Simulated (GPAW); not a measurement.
# Magnetic state of Co3 Ru6 Co3 0001 from several starts, part 2 of 2

Does Co3 Ru6 Co3 0001 prefer parallel or opposed moments, or none?

GPAW 26.7.0; PBE; plane waves with GPAW's PAW setups, scalar-relativistic.

So far. Step 2 (Start 1: ferro ++++++): After 64 cycles the largest moment stands at 1.82 μB.

### Step 3. Run 2 (antiferro +++---)

An opposed order shows whether the pairs that it reverses prefer unlike signs.

Input file order2.py:

```python
import json
import numpy as np
from ase import Atoms
from ase.parallel import paropen, parprint
from gpaw import GPAW

atoms = Atoms(['Co', 'Co', 'Co', 'Ru', 'Ru', 'Ru', 'Ru', 'Ru', 'Ru', 'Co', 'Co', 'Co'],
    cell=[[2.706, 0.0, 0.0],
         [-1.353, 2.343465, 0.0],
         [0.0, 0.0, 33.6198]],
    scaled_positions=[[0.0, 0.0, 0.178466],
         [0.333333, 0.666667, 0.230531],
         [0.0, 0.0, 0.282595],
         [0.333333, 0.666667, 0.340523],
         [0.0, 0.0, 0.404314],
         [0.333333, 0.666667, 0.468105],
         [0.0, 0.0, 0.531895],
         [0.333333, 0.666667, 0.595686],
         [0.0, 0.0, 0.659477],
         [0.333333, 0.666667, 0.717405],
         [0.0, 0.0, 0.769469],
         [0.333333, 0.666667, 0.821534]],
    pbc=True,
    magmoms=[1.8, 1.8, 1.8, 0.0, 0.0, 0.0, 0.0, 0.0, 0.0, -1.8, -1.8, -1.8])
atoms.calc = GPAW(mode={'name': 'pw', 'ecut': 450},
    xc='PBE',
    kpts={'size': (20, 20, 1), 'gamma': True},
    occupations={'name': 'fermi-dirac', 'width': 0.05},
    convergence={'density': 1e-05, 'energy': 1e-05},
    maxiter=250,
    mixer={'name': 'pulay', 'beta': 0.03, 'nmaxold': 8, 'weight': 100},
    symmetry={'tolerance': 1e-4},
    txt='order2.txt')
e = atoms.get_potential_energy(force_consistent=True)
res = {'free_energy': e, 'energy_sigma0': atoms.get_potential_energy(), 'fermi_energy': atoms.calc.get_fermi_level()}
res['moments'] = atoms.get_magnetic_moments().tolist()
res['total'] = atoms.get_magnetic_moment()
parprint('site moments (muB):', np.round(res['moments'], 3))
parprint(f"total moment: {res['total']:.3f} muB")
parprint(f'free energy: {e:.6f} eV')
atoms.calc.write('order2.gpw')
with paropen('results.json', 'w') as f:
    json.dump(res, f)
```

Command:

```sh
$ OMP_NUM_THREADS=1 mpirun -n 8 gpaw python order2.py > order2.log
```

Numbers of over 12 decimals in the logs are rounded to 6 here.

Log:

```text
site moments (muB): [ 1.824  1.718  1.343 -0.009 -0.033  0.014 -0.014  0.033  0.009 -1.343
 -1.718 -1.824]
total moment: 0.000 muB
free energy: -102.078488 eV

--- order2.txt ---
Input parameters:
  mode=PW(ecut=450),
  convergence={'density': 1e-05, 'energy': 1e-05},
  kpts=MonkhorstPack(size=(20, 20, 1), gamma=True),
  maxiter=250,
  mixer=Pulay(name='pulay', nmaxold=8, beta=0.03, weight=100, sigma=0.015, g_ss=None),
  occupations=Occupations(name='fermi-dirac', width=0.05),
  symmetry=Symmetry(tolerance=0.0001),
  xc=XC(name='PBE')

Diagonalizing LCAO Hamiltonian
Converting LCAO to pw mode

        Co

       Co

        Co

       Ru

        Ru

       Ru

        Ru

       Ru

        Ru

       Co

        Co

       Co

Atoms  # Å, Bohr magnetons
|    | symbol |         x |        y |         z |    initial magnetic moments |
|----|--------|-----------|----------|-----------|-----------------------------|
|  0 |     Co |  0.000000 | 0.000000 |  5.999991 | ( 0.0000,  0.0000,  1.8000) |
|  1 |     Co | -0.000001 | 1.562311 |  7.750406 | ( 0.0000,  0.0000,  1.8000) |
|  2 |     Co |  0.000000 | 0.000000 |  9.500787 | ( 0.0000,  0.0000,  1.8000) |
|  3 |     Ru | -0.000001 | 1.562311 | 11.448315 | ( 0.0000,  0.0000,  0.0000) |
|  4 |     Ru |  0.000000 | 0.000000 | 13.592956 | ( 0.0000,  0.0000,  0.0000) |
|  5 |     Ru | -0.000001 | 1.562311 | 15.737596 | ( 0.0000,  0.0000,  0.0000) |
|  6 |     Ru |  0.000000 | 0.000000 | 17.882204 | ( 0.0000,  0.0000,  0.0000) |
|  7 |     Ru | -0.000001 | 1.562311 | 20.026844 | ( 0.0000,  0.0000,  0.0000) |
|  8 |     Ru |  0.000000 | 0.000000 | 22.171485 | ( 0.0000,  0.0000,  0.0000) |
|  9 |     Co | -0.000001 | 1.562311 | 24.119013 | ( 0.0000,  0.0000, -1.8000) |
| 10 |     Co |  0.000000 | 0.000000 | 25.869394 | ( 0.0000,  0.0000, -1.8000) |
| 11 |     Co | -0.000001 | 1.562311 | 27.619809 | ( 0.0000,  0.0000, -1.8000) |

Unit cell  # Å
| periodic |         x |        y |         z |   lengths |     angles |
|----------|-----------|----------|-----------|-----------|------------|
|      yes |  2.706000 | 0.000000 |  0.000000 |  2.706000 |  90.000000 |
|      yes | -1.353000 | 2.343465 |  0.000000 |  2.706000 |  90.000000 |
|      yes |  0.000000 | 0.000000 | 33.619800 | 33.619800 | 119.999997 |

Number of symmetries: 6

BZ-sampling:
  Number of BZ points: 400
  Number of IBZ points: 44

  Monkhorst-Pack size: [20, 20, 1]
  Monkhorst-Pack shift: [0.025, 0.025, 0.0]

Plane wave coefficients: 4689
Cutoff: 450.000000 eV

Spin-components: 2 (collinear spins)
Bands:           94
Projectors:      72
Spin-degeneracy: 1
Datatype:        complex128

Parallelization:
  kpt:    8
  domain: 1
  band:   1

Density:
  Valence electrons: 150.0
  Components: 2
  Grid points: [ 14  14 168]
  Charge: 0.0  # |e|

Potential:
  Grid points: [ 14  14 168]

[... setups left out ...]
Reference energy: -966887.009332  # eV

eigensolver:
  PPCG
  Converge bands: occupied
  niter=2

density mixing:
  Pulay-Mixer
  Linear mixing parameters: 0.03
  Old densities: 8
  Fourier metric: weight=100, sigma=0.015

occupation numbers:
  Fermi-Dirac:
    width: 0.0500  # eV

poisson solver:
  ecut: 3600.000000  # eV

xc functional:
  name: PBE with 2 nearest neighbor stencil

convergence criteria:
- Maximum integral of absolute [dens]ity change: 1e-05 electrons / valence electron
- Maximum [total energy] change in last 3 cyles: 1e-05 eV / valence electron
- Maximum integral of absolute [eigenst]ate change: 4e-08 eV^2 / valence electron
maximum number of iterations: 250

SCF iterations
|iter     |      energy | eigst |  dens |  magmom |
|---------|-------------|-------|-------|---------|
|iter:   1|       0s | -126.291848 | +0.33 |       |  +0.0000|
|iter:   2|      17s | -491.645478 | +1.46 | -0.63 |  +0.0001|
|iter:   3|      35s | -121.852264 | +0.40 | -0.38 |  +0.0003|
|iter:   4|      53s | -107.020792 | -0.34 | -0.79 |  +0.0001|
|iter:   5|      71s | -109.426385 | -1.15 | -1.09 |  +0.0085|
|iter:   6|      88s | -106.644153 | -1.65 | -0.87 |  +0.0008|
|iter:   7|     106s | -109.687647 | -1.31 | -1.03 |  +0.0035|
|iter:   8|     125s | -103.536413 | -1.29 | -0.96 |  +0.0090|
|iter:   9|     153s | -104.896673 | -1.71 | -1.25 |  +0.0136|
|iter:  10|     177s | -102.374610 | -1.52 | -1.12 |  +0.0155|
[... 50 iterations left out ...]
|iter:  61|    1104s | -102.026685c| -8.01c| -4.38 |  -0.0000|
|iter:  62|    1114s | -102.026686c| -8.21c| -4.48 |  -0.0000|
|iter:  63|    1123s | -102.026685c| -8.32c| -4.54 |  -0.0000|
|iter:  64|    1134s | -102.026685c| -8.55c| -4.59 |  -0.0000|
|iter:  65|    1143s | -102.026685c| -8.20c| -4.63 |  -0.0000|
|iter:  66|    1152s | -102.026685c| -8.38c| -4.72 |  -0.0000|
|iter:  67|    1160s | -102.026686c| -8.47c| -4.80 |  -0.0000|
|iter:  68|    1169s | -102.026686c| -8.10c| -4.86 |  +0.0000|
|iter:  69|    1179s | -102.026686c| -8.31c| -4.95 |  +0.0000|
|iter:  70|    1188s | -102.026686c| -8.57c| -5.02c|  +0.0000|

Converged in 70 steps
Energy contributions relative to reference atoms: (reference = -966887.009332)

Energy contributions:
  Kinetic:          38.836598
  Coulomb:         -51.580108
  Zero:              0.380971
  External:          0.000000
  Xc:              -89.612344
  Entropy:          -0.103604
  Spinorbit:         0.000000
  ----------------------------
  Free energy:    -102.078488
  Extrapolated:   -102.026686

dipole moment: (-40.841599, -34.511817, -0.000104)  # |e|*Ang

Total magnetic moment: (0.000000, 0.000000, 0.000006)

Local magnetic moments
|        x |        y |         z |
|----------|----------|-----------|
| 0.000000 | 0.000000 |  1.824224 |  # Co   0
| 0.000000 | 0.000000 |  1.718189 |  # Co   1
| 0.000000 | 0.000000 |  1.343287 |  # Co   2
| 0.000000 | 0.000000 | -0.008556 |  # Ru   3
| 0.000000 | 0.000000 | -0.032990 |  # Ru   4
| 0.000000 | 0.000000 |  0.013838 |  # Ru   5
| 0.000000 | 0.000000 | -0.013839 |  # Ru   6
| 0.000000 | 0.000000 |  0.032993 |  # Ru   7
| 0.000000 | 0.000000 |  0.008553 |  # Ru   8
| 0.000000 | 0.000000 | -1.343288 |  # Co   9
| 0.000000 | 0.000000 | -1.718188 |  # Co  10
| 0.000000 | 0.000000 | -1.824223 |  # Co  11

Fermi level: 7.053
Eigenvalues  # (at kpt = [-0.000, -0.000, 0.000])
| band index |      eig [eV] | occ [0-1] |      eig [eV] | occ [0-1] |
|------------|---------------|-----------|---------------|-----------|
|          0 |       -66.074 |     1.000 |       -66.074 |     1.000 |
|        ... |               |           |               |           |
|         74 |         6.361 |     1.000 |         6.361 |     1.000 |
|         75 |         6.437 |     1.000 |         6.437 |     1.000 |
|         76 |         6.561 |     1.000 |         6.561 |     1.000 |
|         77 |         6.561 |     1.000 |         6.561 |     1.000 |
|         78 |         6.799 |     0.994 |         6.799 |     0.994 |
|         79 |         6.909 |     0.947 |         6.909 |     0.947 |
|         80 |         6.909 |     0.947 |         6.909 |     0.947 |
|         81 |         7.041 |     0.562 |         7.041 |     0.562 |
|         82 |         7.362 |     0.002 |         7.362 |     0.002 |
|         83 |         7.362 |     0.002 |         7.362 |     0.002 |
|         84 |         7.575 |     0.000 |         7.575 |     0.000 |
|         85 |         7.669 |     0.000 |         7.669 |     0.000 |
|         86 |         7.669 |     0.000 |         7.669 |     0.000 |
|         87 |         7.953 |     0.000 |         7.953 |     0.000 |
|         88 |         7.953 |     0.000 |         7.953 |     0.000 |
|         89 |         8.035 |     0.000 |         8.035 |     0.000 |
|        ... |               |           |               |           |
|         93 |         8.218 |     0.000 |         8.218 |     0.000 |

No gap
No difference between direct/indirect transitions
```

The job ended after 21 min (8 MPI ranks of Intel Xeon at 2.50GHz (Skylake/Cascade Lake), shared host; peak memory 2.7 GiB; 2.6 h of CPU time).

Spin moment in the augmentation sphere by atom:

```csv
atom,spin moment in the augmentation sphere (μB)
Co1,1.82
Co2,1.72
Co3,1.34
Ru4,-0.01
Ru5,-0.03
Ru6,0.01
Ru7,-0.01
Ru8,0.03
Ru9,0.01
Co10,-1.34
Co11,-1.72
Co12,-1.82
```

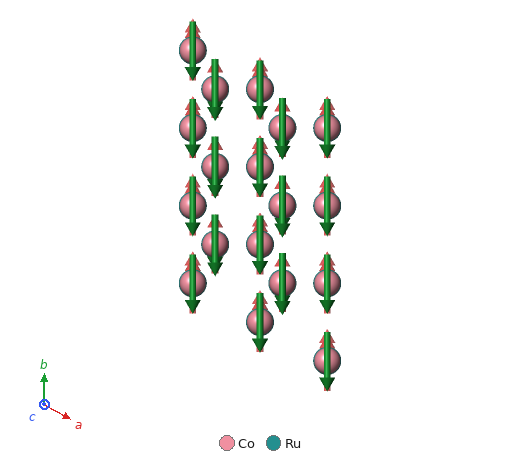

Spin moment in the augmentation sphere as arrows, the longest 1.82 μB. Up and down stand for the sign. Arrows give size and sign along the axis of quantisation, drawn up and down the page. The two directions have two colours. 2×3×1 cells are drawn. Some periodic images of atoms are drawn too.

Numbers from this step:

```yaml
magnetization: 0 μB
final_state: antiferromagnetic
```

It lies 0.626 meV a seeded atom over the first start, and its largest moment is 1.82 μB against 1.82 μB.

### Step 4. Order 3, typed as no spin polarisation

A run without seeds gives the energy of the state without moments.

nospin.py is the script of step 3 with these lines changed:

```diff
@@ -22,4 +22,3 @@
          [0.333333, 0.666667, 0.821534]],
-    pbc=True,
-    magmoms=[1.8, 1.8, 1.8, 0.0, 0.0, 0.0, 0.0, 0.0, 0.0, -1.8, -1.8, -1.8])
+    pbc=True)
 atoms.calc = GPAW(mode={'name': 'pw', 'ecut': 450},
@@ -32,11 +31,7 @@
     symmetry={'tolerance': 1e-4},
-    txt='order2.txt')
+    txt='nospin.txt')
 e = atoms.get_potential_energy(force_consistent=True)
 res = {'free_energy': e, 'energy_sigma0': atoms.get_potential_energy(), 'fermi_energy': atoms.calc.get_fermi_level()}
-res['moments'] = atoms.get_magnetic_moments().tolist()
-res['total'] = atoms.get_magnetic_moment()
-parprint('site moments (muB):', np.round(res['moments'], 3))
-parprint(f"total moment: {res['total']:.3f} muB")
 parprint(f'free energy: {e:.6f} eV')
-atoms.calc.write('order2.gpw')
+atoms.calc.write('nospin.gpw')
 with paropen('results.json', 'w') as f:
```

Command:

```sh
$ OMP_NUM_THREADS=1 mpirun -n 8 gpaw python nospin.py > nospin.log
```

Log:

```text
free energy: -100.578555 eV

--- nospin.txt ---
Input parameters:
  mode=PW(ecut=450),
  convergence={'density': 1e-05, 'energy': 1e-05},
  kpts=MonkhorstPack(size=(20, 20, 1), gamma=True),
  maxiter=250,
  mixer=Pulay(name='pulay', nmaxold=8, beta=0.03, weight=100, sigma=0.015, g_ss=None),
  occupations=Occupations(name='fermi-dirac', width=0.05),
  symmetry=Symmetry(tolerance=0.0001),
  xc=XC(name='PBE')

[...]
|        ... |               |           |
|         72 |         6.036 |     2.000 |
|         73 |         6.036 |     2.000 |
|         74 |         6.089 |     2.000 |
|         75 |         6.456 |     2.000 |
[...]
|         85 |         7.158 |     0.008 |
|         86 |         7.302 |     0.000 |
|         87 |         7.302 |     0.000 |
|        ... |               |           |
|         93 |         8.023 |     0.000 |

No gap
No difference between direct/indirect transitions

[key lines of the parts left out:]
Free energy:    -100.578555
Converged in 63 steps
dipole moment: (-40.816054, -34.541473, -0.000098)  # |e|*Ang
Fermi level: 6.880
```

Elapsed: 10 min, on 8 MPI ranks; peak memory 2.4 GiB.

Numbers from this step:

| Quantity | Value |
| --- | --- |
| final state | non-magnetic (no spin polarisation) |

It lies 251 meV a seeded atom over the first start.

### Step 5. Energies of the orders

These are free energies at a smearing of 0.05 eV, so its entropy term is in the differences. They are divided by the number of seeded atoms, so that cells of unlike size compare.

Orders:

| start | final state | typed order kept | energy over the lowest (meV a seeded atom) | largest site moment (μB) | net moment (μB a primitive cell) | mesh matched | CPU time (s) |
| --- | --- | --- | --- | --- | --- | --- | --- |
| ferro ++++++ | ferromagnetic | yes | 0 | 1.825 | 9.453 | yes | 9140 |
| antiferro +++--- | antiferromagnetic | yes | 0.626 | 1.824 | 0 | yes | 9201 |
| no spin polarisation | non-magnetic | - | 250.6 | 0 | 0 | yes | 4505 |

### Step 6. Summary of results

| Quantity | Value |
| --- | --- |
| lowest state found | ferromagnetic (typed ferro ++++++) |
| largest site moment | 1.82 μB |
| next state | antiferromagnetic, 0.626 meV a seeded atom higher |
| energy gained by spin polarisation | 251 meV a seeded atom |

**Reading.** The lowest state found is ferromagnetic, reached from the start ferro ++++++, with moments up to 1.82 μB. The two lowest states lie so close that the mesh, the functional or spin–orbit coupling could swap them. Only 3 starts are shown; other collinear patterns, canted and longer-period orders are not.

[Logs and program files are shortened in this print: banners, set-up blocks, solver, clock and traceback lines can be left out without a mark of their own.]

[Logs are printed without paths, hosts, clocks, repeated set-up lines and the standing remarks that a program may print on its own settings, such as how far it seeks lower states.]

[Hosts, paths, dates, database ids (printed as entryN), source tags and the programs' standing remarks are cut or masked in the printed files.]

[Where a cell is said to come from a database of computed structures, the database is the Materials Project.]
